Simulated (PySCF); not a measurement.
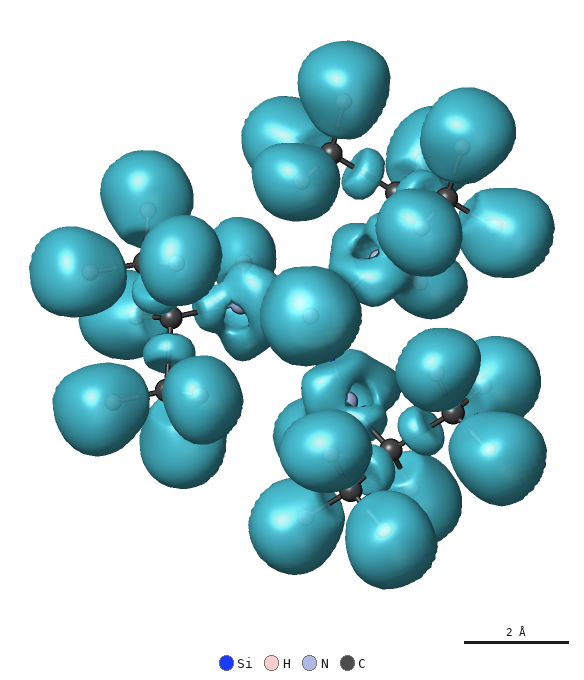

C$_{9}$H$_{25}$N$_{3}$Si (SMILES [H][Si](NC(C)C)(NC(C)C)NC(C)C). Isosurface of the ELF at 0.75 (cyan), seen at a tilt. Core shells and regions of very low density are left out.

Geometry: PBE0-D3(BJ)/def2-SVP.

These are results of PBE0/pcSseg-1, SCF density, gas phase, non-relativistic (PySCF 2.14.0), not measurements.

Input file:

```
{"job": {"kind": "nmr", "xc": "PBE0", "basis": "pcSseg-1"}, "charge": 0, "multiplicity": 1}
Si    -0.005594    -0.006938    -0.423132
H     -0.010477    -0.009373     1.081830
N      1.615671    -0.018447    -1.036674
C      2.805240     0.567855    -0.443538
C      3.397075    -0.306412     0.662091
C      2.519820     1.976739     0.061027
H      1.809175    -0.818472    -1.629383
H      3.566025     0.658031    -1.241843
H      2.688544    -0.394147     1.501582
H      4.340264     0.109736     1.051556
H      3.601835    -1.321687     0.288365
H      1.760760     1.965660     0.860327
H      3.429914     2.437097     0.474427
H      2.145401     2.617582    -0.750827
N     -0.802412     1.403822    -1.039643
C     -1.893106     2.152575    -0.440493
C     -1.409906     3.127223     0.633610
C     -2.958068     1.211450     0.108205
H     -0.208782     1.961871    -1.643916
H     -2.370414     2.748423    -1.241575
H     -0.959119     2.576663     1.475307
H     -2.235053     3.742104     1.028697
H     -0.643575     3.806063     0.228336
H     -2.552767     0.581978     0.917305
H     -3.806161     1.778080     0.521520
H     -3.337391     0.544024    -0.679606
N     -0.824328    -1.403090    -1.044306
C     -0.919631    -2.727060    -0.454389
C     -1.994677    -2.806882     0.629438
C      0.433828    -3.181726     0.077612
H     -1.600275    -1.170066    -1.654470
H     -1.203906    -3.431870    -1.258500
H     -1.735416    -2.150720     1.476068
H     -2.111996    -3.833206     1.013171
H     -2.968636    -2.476543     0.236269
H      0.785901    -2.518592     0.884758
H      0.370428    -4.199825     0.490035
H      1.192346    -3.176709    -0.718933
```

Run with:

```sh
OMP_NUM_THREADS=2 python probes_run.py task.json out
```

Identify the bonds, lone pairs and shells in this picture.

At this value the surface marks out six regions between bonded C–C atoms (shared pairs), 22 regions around hydrogen nuclei and three joined regions spread over several atoms (H, N), in which their bonds and any lone pairs are merged.

Values along some short contacts:
C–N (1.45 Å): the ELF peaks at about 0.95 between the atoms; localised, covalent bonding. C–C (1.52 Å): the ELF peaks at about 0.95 between the atoms, as expected for a covalent bond.

The PBE0/pcSseg-1 NMR shielding run behind this (38 atoms in its input) took 1.9 min of wall time on 2 threads of Intel Xeon Platinum 8375C, with a peak memory of 2.8 GiB. The host was shared with other jobs.
